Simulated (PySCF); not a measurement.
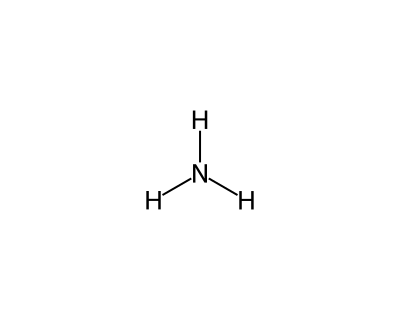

The picture comes from a calculation with PySCF.

Skeletal drawing of a molecule.

Transcribe the drawing into SMILES.

Answer. N

Give the formula, hydrogens included.

Answer. NH3.

An optimisation with PBE0-D3(BJ)/def2-SVP gave a structure of which point group?

Answer. C3v.

Cost: the PBE0-D3(BJ)/def2-SVP geometry optimisation behind this (4 atoms in its input) took 0.9 s of wall time on one thread (processor not recorded).
